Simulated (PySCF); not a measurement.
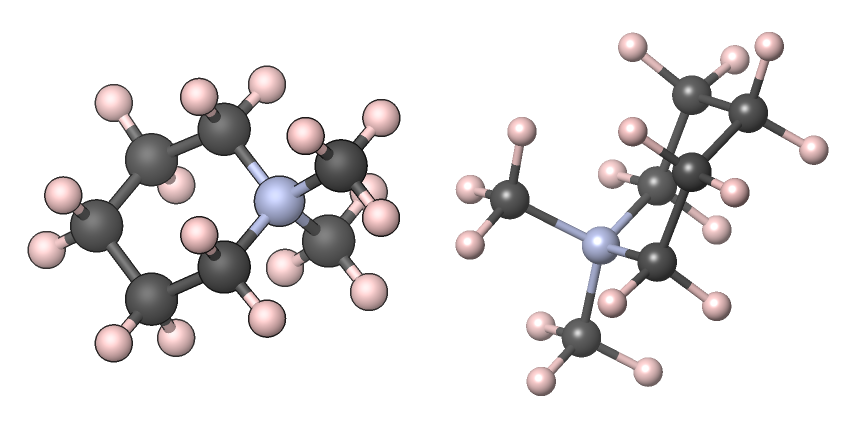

Both panels show the same species. Colours: carbon dark grey, nitrogen light blue, hydrogen pink.

Charge +1, singlet. Computed geometry: PBE0-D3(BJ)/def2-SVP optimisation. No frequency run is at hand to confirm it as a minimum.

**Give the formula.**

C7H16N(+), 24 atoms: 7 carbon, 16 hydrogen and 1 nitrogen.

**Describe its rings.**

Independent rings (smallest set): 1 of 6 members.

The parts below concern this one geometry. Atoms keep their numbers from picture to picture.

## Symmetry

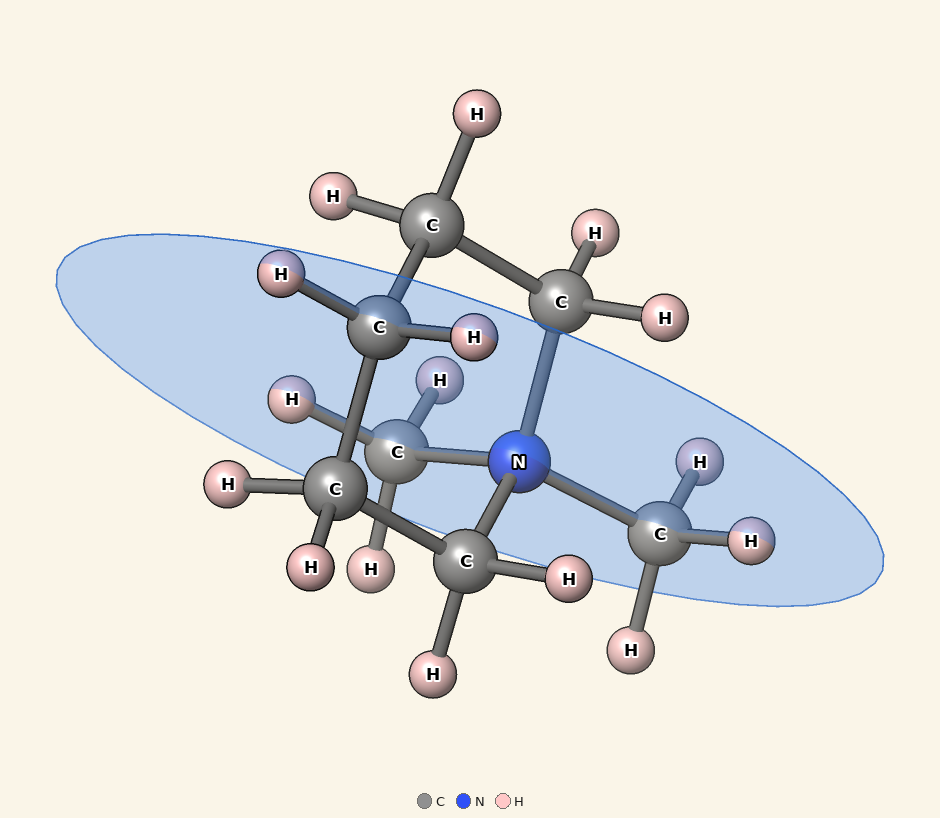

All proper rotation axes (lines) and mirror planes (discs) of the structure are drawn in. Distant atoms are faded towards the background colour. No frequency run is at hand to confirm it as a minimum.

**Name the symmetry elements and the point group.**

It has 1 mirror plane. Point group Cs. The group has 2 operations. The geometry is achiral, and symmetry allows a dipole moment.

## Electronic properties

No frequency run is at hand to confirm it as a minimum. Properties computed with PBE0/pcSseg-1 in methanol (IEF-PCM) (PySCF 2.14.0).

**Give the LUMO energy (Kohn–Sham orbital) at this level.**

0.94 eV.

**What is the HOMO energy (Kohn–Sham orbital)?**

−9.46 eV.

## NMR shielding

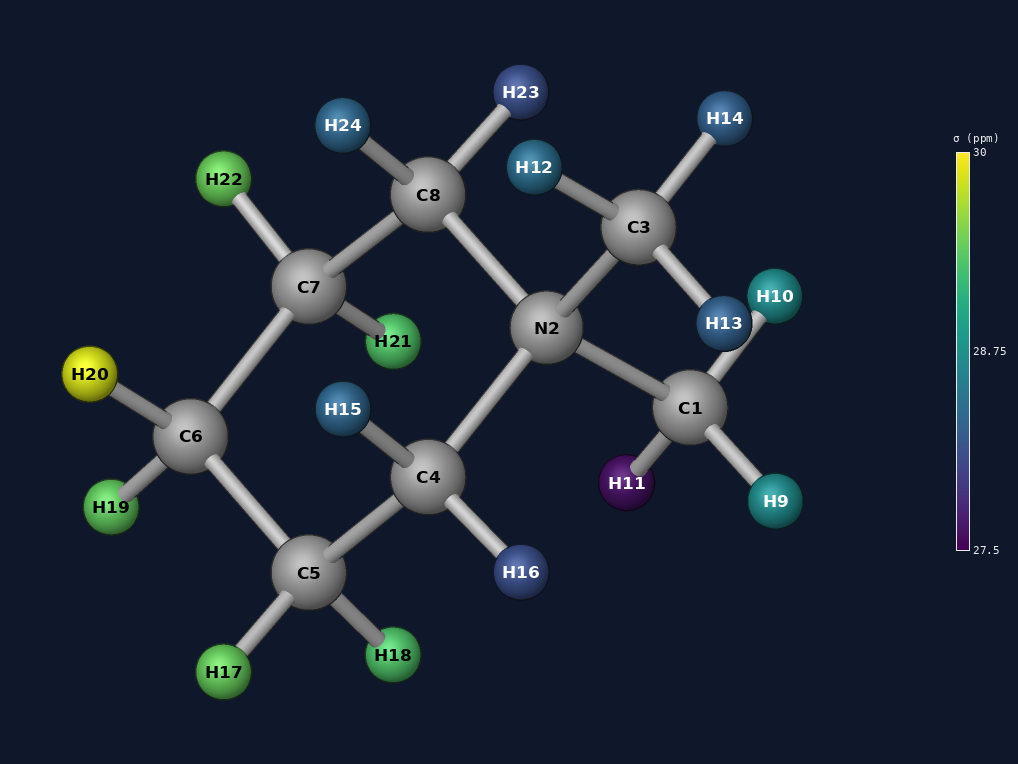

Atoms are coloured by their isotropic NMR shieldings (H only, the others grey). No frequency run is at hand to confirm it as a minimum. Method: GIAO PBE0/pcSseg-1 NMR shielding, non-relativistic, IEF-PCM chloroform (PySCF 2.14.0).

**Which H atom is the most shielded (lowest chemical shift)?**

H20 (29.85 ppm).

**Which H atom is the least shielded (highest chemical shift)?**

H11 (27.62 ppm).

**How wide is the range of H shifts?**

2.23 ppm.

List the isotropic NMR shieldings of the H atoms.

```csv
atom,σ (ppm)
H9,28.71
H10,28.71
H11,27.62
H12,28.41
H13,28.27
H14,28.27
H15,28.33
H16,28.11
H17,29.42
H18,29.32
H19,29.40
H20,29.85
H21,29.32
H22,29.43
H23,28.11
H24,28.33
```

## Ring current

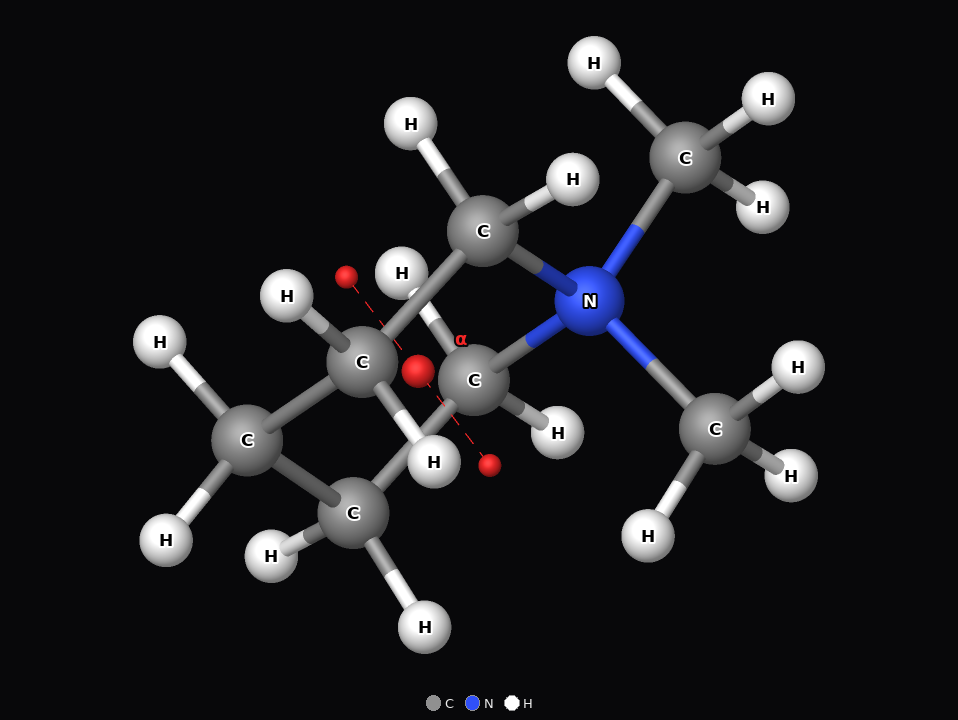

The small points mark where nucleus-independent chemical shifts (NICS) were computed: at the centre of each lettered ring and 1 Å above and below it. No frequency run is at hand to confirm it as a minimum. Level of theory: GIAO PBE0/pcSseg-1 NMR shielding, non-relativistic, IEF-PCM methanol (PySCF 2.14.0).

Give NICS(0), NICS(1) and the out-of-plane component NICS(1)zz for each ring (means of the two sides).

```csv
ring,members,NICS(0),NICS(1),NICS(1)zz
α,C5N,−3.3,−2.5,1.5
```

Values in ppm.

**What do the values say about the ring currents?**

Ring α: weak, as in a non-aromatic ring. NICS is one index among several.

Wall time of the runs with 24 atoms in the input: PBE0/pcSseg-1 NMR shielding (2 runs), 36 to 37 s each; PBE0-D3(BJ)/def2-SVP geometry optimisation, 69 s. They ran on one thread of Arm Neoverse V2. Each time covers all that its run computed. The hosts were shared with other jobs.
